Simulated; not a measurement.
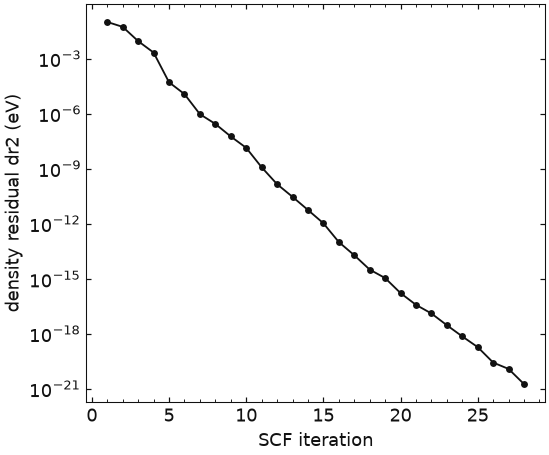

The plot shows the SCF iterations of a calculation: density residual dr2. The starting density is a sum of atomic densities corrected by a trained network.

La2Ga4HO (slab, 8 atoms in the cell), run with an electronic-structure code.

```
crystal:
  lattice:
    - [4.2731896806, 0.0, 0.0]
    - [0.0, 4.3800531886, 0.0]
    - [0.0, 0.0, 26.0478180309]
  atoms:
    - { symbol: Ga, position: [0.0, 0.5, 0.3263229185] }
    - { symbol: La, position: [0.5, 0.0, 0.3736805745] }
    - { symbol: Ga, position: [0.0, 0.5, 0.4210382305] }
    - { symbol: Ga, position: [0.4999959732, 0.500333557, 0.4683502603] }
    - { symbol: La, position: [-2.18341e-05, 8.02491e-05, 0.5192214168] }
    - { symbol: Ga, position: [0.4999594213, 0.499574368, 0.5631370932] }
    - { symbol: O, position: [-0.0001971168, 0.4998377169, 0.577957241] }
    - { symbol: H, position: [2.10185e-05, 0.5001055528, 0.6153722105] }
basis:
  ecutwfc: 420
kpoints:
  mp_grid: { grid: [7, 7, 1] }
hamiltonian:
  xc: pbesol
scf:
  occupations: { method: gaussian, width: 0.1 }
  convergence: { dr2_threshold: 1.0e-20 }
  max_iter: 60
output:
  forces: true
  eigenvalues: true
efield:
  axis: 3
  dipole_correction: true
  ramp_width: 0.04
```

Run as:
```bash
dft run input.yaml --threads 4 --pin off --max-ram 10240MiB --backend cpu --events-out ev --progress --plain --runs-dir out
```

Did the calculation converge?

Answer. The run converged; it took 28 iterations. The residual falls at every step.

Is anything amiss with this input?

Answer. The input holds an odd setting (a threshold meant to be out of reach), but it does no harm here.

Timing: the run behind this (8 atoms in its input) took 28 s of wall time on 4 threads of Intel Xeon Platinum 8488C (Sapphire Rapids), with a peak memory of 1.1 GiB. The host was shared with other jobs. The program was a development build.
